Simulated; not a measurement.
For Rf in [Rn] 5f14 6d2 7s2, the spin moment of the 6d shell is fixed at a series of values. The calculation used the in-house radial solver at this level: scalar-relativistic Kohn-Sham, PBEsol, spin-polarised, spherical densities, finite nucleus. Wanted, and plotted below: the energy and the exchange splitting.

The energy falls with the moment, to −0.490 eV at M = 2 μB, the largest moment run, in line with Hund's first rule (at fractional spins the functional's fractional-spin error adds to the fall). A fit E = −I M²/4 gives an exchange integral I of about 0.49 eV, and the exchange splitting grows nearly in proportion to M, to 0.983 eV (0.49 eV per μB).

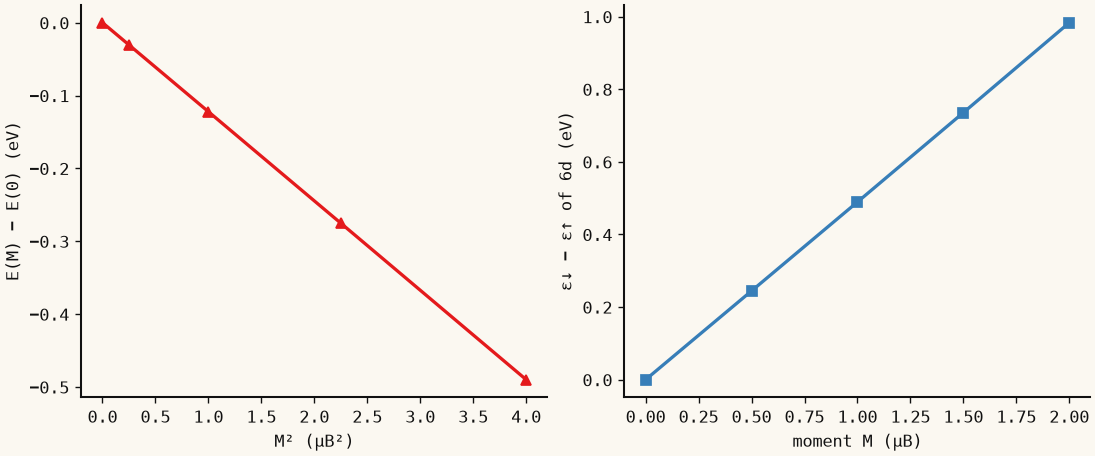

Cost: 5 timed runs behind this took 0.41 to 0.44 s of wall time each (median 0.42 s), on one thread (processor not recorded).
